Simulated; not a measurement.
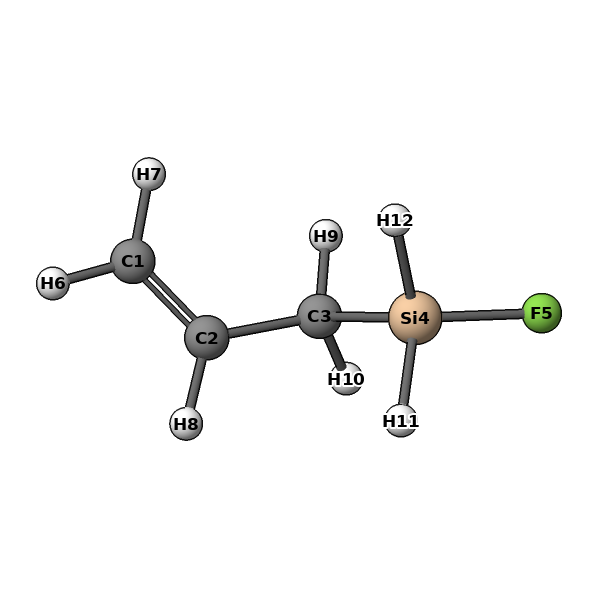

The questions are on Mulliken charges. Computed geometry: PBE-D4/def2-SVP optimisation. No frequency run is at hand to confirm it as a minimum. Level of theory: RKS PBE-D4/def2-SVP.

> Which atom carries the highest charge (most positive or least negative)?

Si4 (0.60 e).

> And the lowest?

F5 (−0.31 e).

Give the Mulliken charges atom by atom.

```tsv
atom	value (e)
C1	−0.05
C2	−0.11
C3	−0.20
Si4	0.60
F5	−0.31
H6	0.04
H7	0.03
H8	0.03
H9	0.06
H10	0.07
H11	−0.08
H12	−0.08
```

Mulliken values depend strongly on the basis set and can even reverse the polarity of a bond.

A run of the calculation behind this (12 atoms in its input) took 26 s of wall time on 2 threads of AMD EPYC 7R13. The host was shared, so the time is rough. The program was a development build.
